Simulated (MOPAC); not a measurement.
**C2H7Ga (SMILES [CH3][GaH][CH3]) at PM7**

Aim: the vertical ionisation energy of C2H7Ga at PM7, from 2 runs. 

The results are computed with MOPAC 23.2.5.

9 further runs of the same task are left out: 9 set aside as unsound or not needed.

### Step 1. The structure to begin with

C2H7Ga has 10 atoms, charge 0, and is taken as a singlet. SMILES: `[CH3][GaH][CH3]`. Geometry: optimised at PM7.

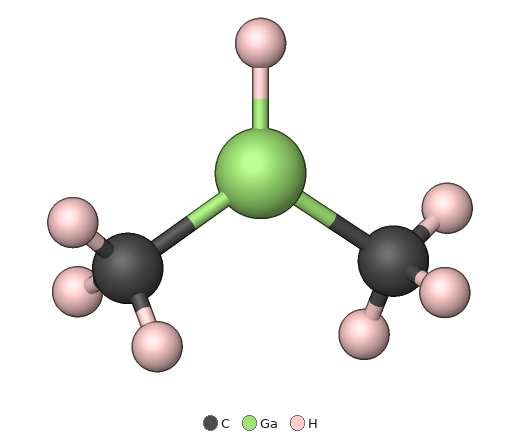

The structure, seen from a chosen angle (carbon dark grey, gallium green, hydrogen pink).

### Step 2. Vibrational wavenumbers at PM7

Input file mol.mop:

```
pm7 force thermo(298,398,100) threads=1 aux(precision=6)
C2H7Ga, PM7

C     -1.079383 +1     1.100338 +1    -0.680734 +1
Ga     0.690899 +1     0.290117 +1    -0.287568 +1
C      0.629843 +1    -1.305532 +1     0.893594 +1
H     -1.570384 +1     0.544133 +1    -1.475739 +1
H     -0.977565 +1     2.135006 +1    -0.994062 +1
H     -1.713532 +1     1.063561 +1     0.201670 +1
H      1.991231 +1     0.847784 +1    -0.846851 +1
H      0.580894 +1    -0.991954 +1     1.933651 +1
H      1.510444 +1    -1.926797 +1     0.760617 +1
H     -0.253493 +1    -1.900849 +1     0.675888 +1
```

Run with:

```
$ mopac mol.mop
```

mol.out:

```text
MOPAC v23.2.5
PM7 CALCULATION RESULTS
[...]
           Empirical Formula: C2 H7 Ga  =    10 atoms
      MOLECULAR POINT GROUP   :   C2
[...]
 DIPOLE           X         Y         Z       TOTAL
 POINT-CHG.     0.734    -1.144    -0.000     1.359
 HYBRID        -0.437     0.683    -0.000     0.811
 SUM            0.297    -0.461    -0.001     0.548
          GRADIENT NORM =   0.01810
[...]
          ZERO POINT ENERGY      46.393 KCAL/MOL
[...]
 FREQUENCY            32.00         C  3 -- H  8         +17.0% (999.0%)      1.2%
[...]
 FREQUENCY            45.28         C  3 -- H  9         +16.6% (896.7%)      1.3%
[...]
 FREQUENCY          2683.55         C  3 -- H  9         +31.2% ( 57.7%)     98.9%
[...]
 FREQUENCY          2684.35         C  1 -- H  5         +31.1% ( 57.5%)     99.0%
[...]
 FREQUENCY          2773.65         C  3 -- H  9         +17.8% ( 40.4%)     97.3%
[...]
 FREQUENCY          2777.50         C  1 -- H  5         +17.4% ( 39.9%)     97.0%
[...]
   TEMP. (K)   PARTITION FUNCTION   H.O.F.    ENTHALPY  HEAT CAPACITY ENTROPY
                                   KCAL/MOL   CAL/MOLE    CAL/K/MOL  CAL/K/MOL
 298.00  VIB.     0.9117D+02                  2119.4411    13.4709    16.0800
         ROT.     0.2454D+05                   888.2803     2.9808    23.0672
         INT.     0.2237D+07                  3007.7214    16.4517    39.1472
         TRA.     0.9786D+27                  1480.4672     4.9680    39.7399
         TOT.                       -7.210    4488.1886    21.4197    78.8871
 298.00  VIB.     0.9117D+02                  2119.4411    13.4709    16.0800
         ROT.     0.2454D+05                   888.2803     2.9808    23.0672
[...]
           FORCE CONSTANT IN CARTESIAN COORDINATES (Millidynes/A)
    ATOM   CHEMICAL       X               Y               Z
   NUMBER   SYMBOL  FORCE CONSTANT  FORCE CONSTANT  FORCE CONSTANT
      1       C        5.323370        5.945014        5.761712
      2      Ga        5.218079        5.705275        1.102389
      3       C        5.880436        5.387949        5.761712
      4       H        0.955045        0.631507        3.607753
      5       H        1.033126        3.234631        0.982190
      6       H        0.982873        2.498758        1.742159
      7       H        1.252914        2.745532        0.111606
      8       H        0.559985        1.026577        3.607742
      9       H        3.690380        0.577383        0.982183
     10       H        1.549447        1.932167        1.742176
[...]
 * JOB ENDED NORMALLY *
[...]
```

It took 0.08 s on 1 thread of Arm Neoverse V1, shared host.

### Step 3. The doublet cation: a single-point energy at PM7

Input file c2h7ga.mop:

```
PM7 DOUBLET 1SCF DISP CHARGE=1 AUX(PRECISION=9) THREADS=1
energy of C2H7Ga

C     -1.079383 1     1.100338 1    -0.680734 1
Ga     0.690899 1     0.290117 1    -0.287568 1
C      0.629843 1    -1.305532 1     0.893594 1
H     -1.570384 1     0.544133 1    -1.475739 1
H     -0.977565 1     2.135006 1    -0.994062 1
H     -1.713532 1     1.063561 1     0.201670 1
H      1.991231 1     0.847784 1    -0.846851 1
H      0.580894 1    -0.991954 1     1.933651 1
H      1.510444 1    -1.926797 1     0.760617 1
H     -0.253493 1    -1.900849 1     0.675888 1
```

Run with:

```
$ mopac c2h7ga.mop
```

c2h7ga.out:

```text
MOPAC v23.2.5
PM7 CALCULATION RESULTS
[...]
           Empirical Formula: C2 H7 Ga  =    10 atoms
      MOLECULAR POINT GROUP   :   C2
[...]
     SCF FIELD WAS ACHIEVED
[...]
                              SUM =        230.80927 KCAL/MOL = FINAL HEAT OF FORMATION
          TOTAL ENERGY            =       -389.60277 EV
          ELECTRONIC ENERGY       =      -1198.52424 EV
          CORE-CORE REPULSION     =        808.92147 EV
          COSMO AREA              =        110.08 SQUARE ANGSTROMS
          COSMO VOLUME            =         93.76 CUBIC ANGSTROMS
          IONIZATION POTENTIAL    =         15.713115 EV
          ALPHA SOMO LUMO (EV)    =        -16.515 -4.981
          BETA  SOMO LUMO (EV)    =        -15.713 -9.981
          NO. OF ALPHA ELECTRONS  =          9
          NO. OF BETA  ELECTRONS  =          8
          MOLECULAR WEIGHT        =        100.8123         POINT GROUP:  C2
[...]
                             CARTESIAN COORDINATES
   1    C       -1.079383000     1.100338000    -0.680734000
   2   Ga        0.690899000     0.290117000    -0.287568000
   3    C        0.629843000    -1.305532000     0.893594000
   4    H       -1.570384000     0.544133000    -1.475739000
   5    H       -0.977565000     2.135006000    -0.994062000
   6    H       -1.713532000     1.063561000     0.201670000
   7    H        1.991231000     0.847784000    -0.846851000
   8    H        0.580894000    -0.991954000     1.933651000
   9    H        1.510444000    -1.926797000     0.760617000
  10    H       -0.253493000    -1.900849000     0.675888000
           Empirical Formula: C2 H7 Ga  =    10 atoms
[...]
              NET ATOMIC CHARGES AND DIPOLE CONTRIBUTIONS
  ATOM NO.   TYPE          CHARGE      No. of ELECS.   s-Pop       p-Pop
    1          C          -0.539469        4.5395     1.07870     3.46077
    2         Ga           0.636489        2.3635     1.21344     1.15007
    3          C          -0.539857        4.5399     1.07862     3.46124
    4          H           0.198775        0.8012     0.80123
    5          H           0.194295        0.8057     0.80570
    6          H           0.205701        0.7943     0.79430
    7          H           0.245387        0.7546     0.75461
    8          H           0.198541        0.8015     0.80146
    9          H           0.194291        0.8057     0.80571
   10          H           0.205846        0.7942     0.79415
 DIPOLE           X         Y         Z       TOTAL
 POINT-CHG.     1.214     0.524    -0.524     1.422
 HYBRID        -0.309    -0.133     0.133     0.362
 SUM            0.904     0.391    -0.391     1.060
[...]
                    (S**2)  =    0.772057
[...]
 * JOB ENDED NORMALLY *
[...]
```

Run time: 0.04 s. Hardware: 1 thread of Arm Neoverse V1, shared host.

### Step 4. Summary of results

Level: PM7.

| quantity | value |
| --- | --- |
| run 2, PM7: heat of formation | -7.2 kcal/mol |
| run 2, PM7: lowest harmonic wavenumber | 32 cm⁻¹ |
| run 2, PM7: highest harmonic wavenumber | 2778 cm⁻¹ |
| run 2, PM7: zero-point energy | 194.1 kJ/mol |
| doublet cation: total energy | -14.31764 Eh |
| doublet cation: HOMO energy (over α and β) | -15.71 eV |
| doublet cation: LUMO energy (over α and β) | -9.98 eV |
| doublet cation: dispersion energy | -1.29 kJ/mol |
| doublet cation: heat of formation | 230.8 kcal/mol |
| doublet cation: ⟨S²⟩ | 0.772 |
| vertical ionisation energy (to the doublet cation) | 10.321 eV |

What this shows: The vertical ionisation energy comes to 10.32 eV (238 kcal/mol). All 24 modes (run 2, PM7) are real, so the shape is a minimum at this level.
